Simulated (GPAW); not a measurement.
# Screening of a field by B/Ir(111), part 2 of 2

Wanted: the out-of-plane polarisability of B/Ir(111).

GPAW 26.7.0; GPAW, PAW setups; slab in vacuum, relaxation (the session's first sound run).

So far, dipole along the normal (e·Å): step 2 (relaxation) 0.0319; step 3 (the slab's potential) 0.0319; step 4 (In a field) -0.0481.

### 5. Field on

run.py

```python
import json
import numpy as np
from ase import Atoms
from gpaw import GPAW, PW
from gpaw.external import ConstantElectricField

slab = Atoms(
    ['Ir', 'Ir', 'Ir', 'Ir', 'B'],
    positions=[
        [0.00000, 0.00000, 7.00000],
        [1.35765, 0.78384, 9.21703],
        [2.71529, 1.56767, 11.40962],
        [-0.00000, 0.00000, 13.82463],
        [1.35765, 0.78384, 15.14866]],
    cell=[[2.71529, 0.0, 0.0], [1.35765, 2.35151, 0.0], [0.0, 0.0, 22.26505]],
    pbc=[True, True, False])

slab.calc = GPAW(mode=PW(500), xc='PBE', kpts={'size': (13, 13, 1), 'gamma': True},
                 occupations={'name': 'fermi-dirac', 'width': 0.1}, nbands='200%',
                 convergence={'density': 1e-05}, maxiter=200,
                 poissonsolver={'dipolelayer': 'xy'},
                 external=ConstantElectricField(-0.1, [0, 0, 1]),
                 symmetry={'tolerance': 1e-3}, txt='slab.txt')
result = {}
energy = slab.get_potential_energy()
fermi = slab.calc.get_fermi_level()
v = slab.calc.get_electrostatic_potential().mean((0, 1)) - fermi
n = slab.calc.get_pseudo_density().mean((0, 1))
L = slab.cell[2, 2]
z = np.arange(len(v)) * L / len(v)
low, high = slab.positions[:, 2].min(), slab.positions[:, 2].max()
below, above = np.interp([low - 4.8, high + 4.8], z, v)
slopes = [np.interp(x, z, np.gradient(v, z)) for x in (low - 4.8, high + 4.8)]
eps = np.array([[slab.calc.get_eigenvalues(k, s) for k in range(len(slab.calc.get_ibz_k_points()))]
                for s in range(slab.calc.get_number_of_spins())]) - fermi
top, bottom = eps[eps < 0].max(), eps[eps > 0].min()
dipole = slab.get_dipole_moment()[2]
print(f'energy {energy:.4f} eV, Fermi level {fermi:.4f} eV, dipole {dipole:.5f} e A')
print(f'potential 4.8 A off the faces, from the Fermi level: lower {below:.4f} eV, upper {above:.4f} eV')
print(f'slope of the potential there: lower {slopes[0]:.5f}, upper {slopes[1]:.5f} eV/A')
print(f'nearest levels on the mesh: {top:.4f} and {bottom:.4f} eV')
print('magnetic moment', round(slab.get_magnetic_moment(), 3))
result.update(energy=energy, fermi=fermi, dipole=dipole, below=below, above=above, slopes=slopes, edges=[top, bottom],
              z=z.tolist(), v=v.tolist(), n=n.tolist(), positions=slab.positions.tolist(),
              forces=slab.get_forces(apply_constraint=False).tolist(), moments=slab.get_magnetic_moments().tolist())
json.dump(result, open('result.json', 'w'))
```

Started as:

```console
$ OMP_NUM_THREADS=1 OPENBLAS_NUM_THREADS=1 python run.py
```

Output:

```text
energy -41.3470 eV, Fermi level 3.7142 eV, dipole -0.00817 e A
potential 4.8 A off the faces, from the Fermi level: lower 4.8505 eV, upper 5.0821 eV
slope of the potential there: lower -0.00044, upper 0.00053 eV/A
nearest levels on the mesh: -0.0565 and 0.0162 eV
magnetic moment 0.0
```

Run time: 11 min. Hardware: 1 thread of Arm Neoverse V2, shared host; peak memory 0.6 GiB.

This step gave:

```yaml
dipole_along_the_normal: -0.008175 e·Å
levels_nearest_the_fermi_level_on_the_mesh: -0.05654, 0.01621 eV from the Fermi level
potential_below_the_slab_the_applied_field_s_own_ramp_left_out: 4.850 eV from the Fermi level
potential_above_the_slab_the_applied_field_s_own_ramp_left_out: 5.082 eV from the Fermi level
```

The electrostatic potential energy of an electron (without an applied field's), less the Fermi level, planar mean oscillates, so the rows of the table below give means over windows of 2.23 Å about each position, cut where the curve ends. Its maxima inside the range that stand out by 2 % of the span (Å: eV): 8.1: -2.10, 10.3: -2.30, 12.6: -0.238, 14.8: -8.89. Its minima: 7.0: -31.1, 9.2: -31.6, 11.4: -31.2, 13.8: -31.6, 15.1: -13.2.

The electrostatic potential energy of an electron (without an applied field's), less the Fermi level, planar mean by z; means over each step:

| z (Å) | electrostatic potential energy of an electron (without an applied field's), less the Fermi level, planar mean (eV) |
| --- | --- |
| 1.11 | 4.86 |
| 3.34 | 4.84 |
| 5.57 | -0.596 |
| 7.80 | -15.0 |
| 10.03 | -15.4 |
| 12.26 | -12.6 |
| 14.49 | -16.9 |
| 16.72 | 3.61 |
| 18.95 | 5.08 |
| 21.18 | 5.08 |

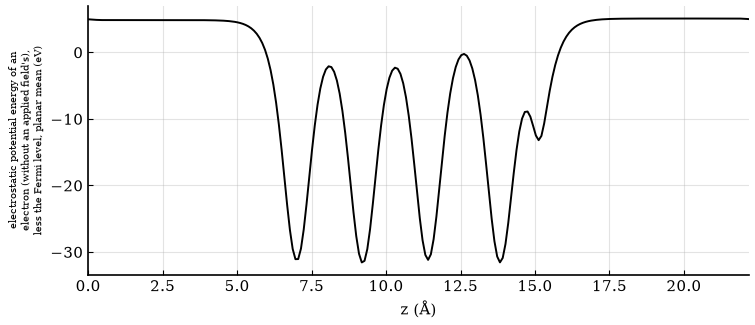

Electrostatic potential energy of an electron (without an applied field's), less the Fermi level, planar mean against z.

Force by atom:

| atom | x (eV/Å) | y (eV/Å) | z (eV/Å) | size |
| --- | --- | --- | --- | --- |
| Ir1 | 0.000 | 0.000 | 0.202 | 0.202 |
| Ir2 | 0.000 | 0.000 | -0.238 | 0.238 |
| Ir3 | 0.000 | 0.000 | -0.002 | 0.002 |
| Ir4 | 0.000 | 0.000 | 0.004 | 0.004 |
| B5 | 0.000 | 0.000 | 0.035 | 0.035 |

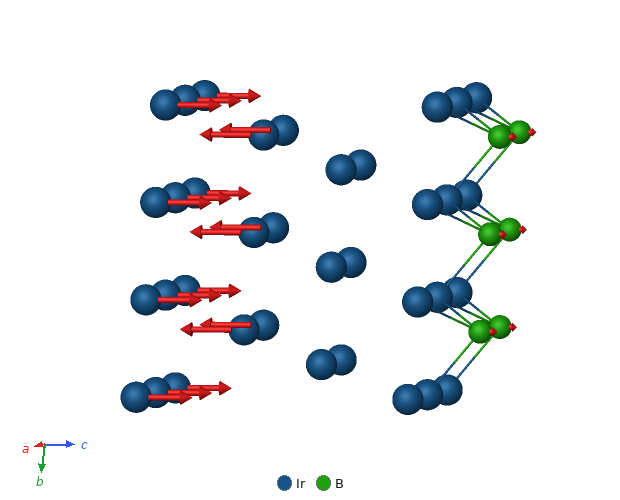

Force as arrows, the longest 0.238 eV/Å. Bonds to atoms that aren't drawn are left out. 2×3×1 cells are drawn. Some periodic images of atoms are drawn too.

The dipole is now -0.00817 e Å, against 0.032 in the run without a field.

### 6. Field on

Changes to run.py since step 5:

```diff
@@ -21,3 +21,3 @@
                  poissonsolver={'dipolelayer': 'xy'},
-                 external=ConstantElectricField(-0.1, [0, 0, 1]),
+                 external=ConstantElectricField(-0.05, [0, 0, 1]),
                  symmetry={'tolerance': 1e-3}, txt='slab.txt')
```

Output:

```text
energy -41.3471 eV, Fermi level 3.7111 eV, dipole 0.01176 e A
potential 4.8 A off the faces, from the Fermi level: lower 5.1394 eV, upper 4.8063 eV
slope of the potential there: lower -0.00043, upper 0.00038 eV/A
nearest levels on the mesh: -0.0569 and 0.0162 eV
magnetic moment 0.0
```

Elapsed: 12 min, on 1 thread; peak memory 0.6 GiB.

### 7. Field on

Changes to run.py since step 6:

```diff
@@ -21,3 +21,3 @@
                  poissonsolver={'dipolelayer': 'xy'},
-                 external=ConstantElectricField(-0.05, [0, 0, 1]),
+                 external=ConstantElectricField(0.05, [0, 0, 1]),
                  symmetry={'tolerance': 1e-3}, txt='slab.txt')
```

Output:

```text
energy -41.3503 eV, Fermi level 3.7043 eV, dipole 0.05160 e A
potential 4.8 A off the faces, from the Fermi level: lower 5.7185 eV, upper 4.2565 eV
slope of the potential there: lower -0.00043, upper 0.00011 eV/A
nearest levels on the mesh: -0.0577 and 0.0164 eV
magnetic moment 0.0
```

It took 11 min on 1 thread; peak memory 0.6 GiB.

The electrostatic potential energy of an electron (without an applied field's), less the Fermi level, planar mean oscillates, so the rows of the table below give means over windows of 2.23 Å about each position, cut where the curve ends. Its maxima inside the range that stand out by 2 % of the span (Å: eV): 8.1: -1.64, 10.3: -2.18, 12.6: -0.461, 14.8: -9.44. Its minima: 7.0: -30.5, 9.2: -31.3, 11.4: -31.2, 13.8: -32.0, 15.1: -13.8.

Table of electrostatic potential energy of an electron (without an applied field's), less the Fermi level, planar mean by z; means over each step:

| z (Å) | electrostatic potential energy of an electron (without an applied field's), less the Fermi level, planar mean (eV) |
| --- | --- |
| 1.11 | 5.66 |
| 3.34 | 5.71 |
| 5.57 | 0.201 |
| 7.80 | -14.5 |
| 10.03 | -15.2 |
| 12.26 | -12.8 |
| 14.49 | -17.4 |
| 16.72 | 2.83 |
| 18.95 | 4.25 |
| 21.18 | 4.29 |

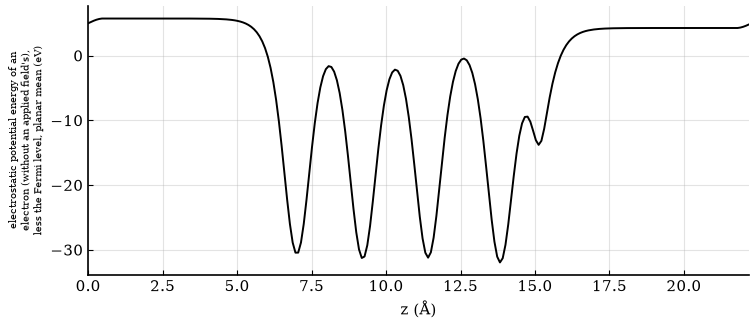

Electrostatic potential energy of an electron (without an applied field's), less the Fermi level, planar mean against z.

### 8. Field on

Changes to run.py since step 7:

```diff
@@ -21,3 +21,3 @@
                  poissonsolver={'dipolelayer': 'xy'},
-                 external=ConstantElectricField(0.05, [0, 0, 1]),
+                 external=ConstantElectricField(0.1, [0, 0, 1]),
                  symmetry={'tolerance': 1e-3}, txt='slab.txt')
```

Output:

```text
energy -41.3534 eV, Fermi level 3.7005 eV, dipole 0.07147 e A
potential 4.8 A off the faces, from the Fermi level: lower 6.0082 eV, upper 3.9830 eV
slope of the potential there: lower -0.00044, upper -0.00001 eV/A
nearest levels on the mesh: -0.0579 and 0.0162 eV
magnetic moment 0.0
```

The job ended after 10 min (1 thread; peak memory 0.61 GiB).

The dipole is now 0.0715 e Å, against 0.032 in the run without a field.

### 9. In a field

Changes to run.py since step 8:

```diff
@@ -21,3 +21,3 @@
                  poissonsolver={'dipolelayer': 'xy'},
-                 external=ConstantElectricField(0.1, [0, 0, 1]),
+                 external=ConstantElectricField(0.2, [0, 0, 1]),
                  symmetry={'tolerance': 1e-3}, txt='slab.txt')
```

Output:

```text
energy -41.3625 eV, Fermi level 3.6924 eV, dipole 0.11128 e A
potential 4.8 A off the faces, from the Fermi level: lower 6.5898 eV, upper 3.4365 eV
slope of the potential there: lower -0.00046, upper -0.00027 eV/A
nearest levels on the mesh: -0.0587 and 0.0164 eV
magnetic moment 0.0
```

It took 13 min on 1 thread; peak memory 0.6 GiB.

The dipole is now 0.111 e Å, against 0.032 in the run without a field.

### 10. In a field

Changes to run.py since step 9:

```diff
@@ -21,3 +21,3 @@
                  poissonsolver={'dipolelayer': 'xy'},
-                 external=ConstantElectricField(0.2, [0, 0, 1]),
+                 external=ConstantElectricField(0.3, [0, 0, 1]),
                  symmetry={'tolerance': 1e-3}, txt='slab.txt')
```

Output:

```text
energy -41.3757 eV, Fermi level 3.6832 eV, dipole 0.15101 e A
potential 4.8 A off the faces, from the Fermi level: lower 7.1724 eV, upper 2.8933 eV
slope of the potential there: lower -0.00051, upper -0.00048 eV/A
nearest levels on the mesh: -0.0593 and 0.0162 eV
magnetic moment 0.0
```

Wall time 11 min (1 thread); peak memory 0.61 GiB.

The dipole is now 0.151 e Å, against 0.032 in the run without a field.

### 11. The series

The members are put on one axis.

This step: induced dipole against applied field (GPAW 26.7.0).

Table of dipole along the normal by field:

| field (V/Å) | dipole along the normal (e·Å) |
| --- | --- |
| -0.200 | -0.0481 |
| -0.100 | -0.00817 |
| -0.050 | 0.0118 |
| 0.000 | 0.0319 |
| 0.050 | 0.0516 |
| 0.100 | 0.0715 |
| 0.200 | 0.111 |
| 0.300 | 0.151 |

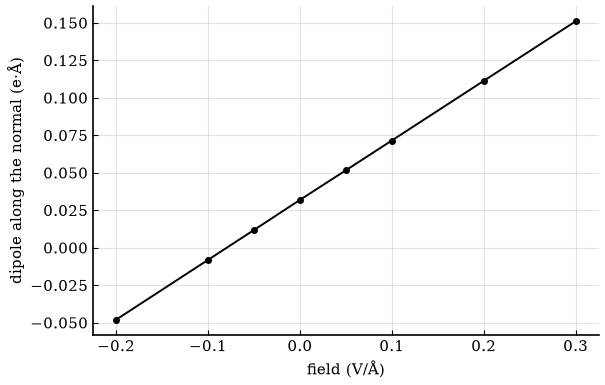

Dipole along the normal against field.

### 12. A changed run

One more run, with changed settings.

This step: GPAW, PAW setups; slab in vacuum (GPAW 26.7.0).

Changes to run.py since step 10:

```diff
@@ -4,3 +4,2 @@
 from gpaw import GPAW, PW
-from gpaw.external import ConstantElectricField
 
@@ -17,7 +16,6 @@
 
-slab.calc = GPAW(mode=PW(500), xc='PBE', kpts={'size': (13, 13, 1), 'gamma': True},
+slab.calc = GPAW(mode=PW(500), xc='pbe96', kpts={'size': (13, 13, 1), 'gamma': True},
                  occupations={'name': 'fermi-dirac', 'width': 0.1}, nbands='200%',
-                 convergence={'density': 1e-05}, maxiter=200,
+                 convergence={'density': 1e-05}, maxiter=50,
                  poissonsolver={'dipolelayer': 'xy'},
-                 external=ConstantElectricField(0.3, [0, 0, 1]),
                  symmetry={'tolerance': 1e-3}, txt='slab.txt')
```

Output:

```text
NameError: Unknown functional: pbe96.
```

Elapsed: 0.67 s, on 1 thread; peak memory 0.1 GiB.

The input was rejected at the start.

The program's message: “NameError: Unknown functional: pbe96.”

The change that led to it: xc = "pbe96".

### 13. Summary of results

| Quantity | Value |
| --- | --- |
| work function, upper and lower face | 4.531 and 5.429 eV |
| dipole along the normal | 0.0319 e Å |
| induced dipole per field | 0.398 e Å per V/Å |
| out-of-plane polarisability per area, α/(ε0 A) | 11.3 Å |

The field induces 0.398 e Å per V/Å, a polarisable thickness α/(ε0 A) of 11.3 Å beside 8.15 Å between the outermost nuclei. A perfect conductor would give the distance between its two image planes; a dielectric of thickness t gives t(1 - 1/ε). The two faces differ by 0.90 eV, the step that the slab's dipole makes (e p/(ε0 A) gives 0.90 eV), so the dipole layer is needed. The induced dipole is linear in the field over this range. The cell of 6.39 Å² holds one B, started on one chosen site; other sites and coverages weren't tried. The in-plane lattice was kept as typed, which isn't the functional's own and leaves some strain; spin-orbit coupling and temperature are left out.

[Logs are printed without paths, hosts, clocks, repeated set-up lines and the standing remarks that a program may print on its own settings, such as how far it seeks lower states.]

[Hosts, paths, dates, database ids (printed as entryN), source tags and the programs' standing remarks are cut or masked in the printed files.]
